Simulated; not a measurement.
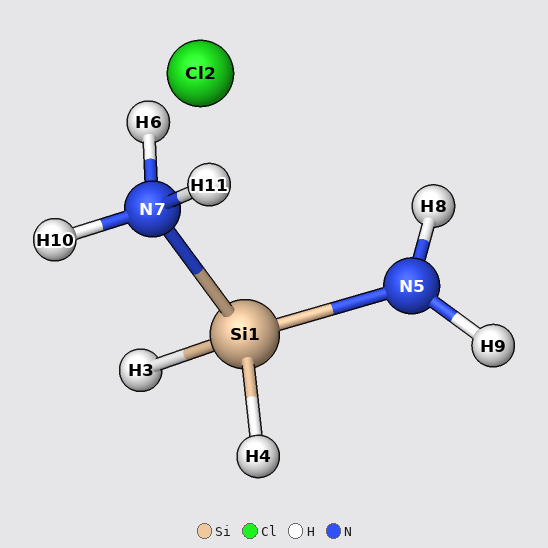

Sticks follow a distance rule. Harmonic vibrations computed with RKS PBE0-D4/def2-TZVP at a stationary point of the same level.

> How many imaginary frequencies does it have?

A first-order saddle point: one imaginary frequency, 109i cm⁻¹.

> How many vibrational modes are there, and where do they lie?

27 modes: 109i, 165, 214, 228, 307, 343, 516, 585, 598, 658, 764, 861, 922, 929, 960, 1014, 1264, 1533, 1573, 1596, 2174, 2301, 2595, 3511, 3599, 3599, 3721 cm⁻¹.

Time and hardware: the PBE0-D4/def2-TZVP vibrational analysis behind this (11 atoms in its input) took 98 s on 4 threads (processor not recorded). The program was a development build.
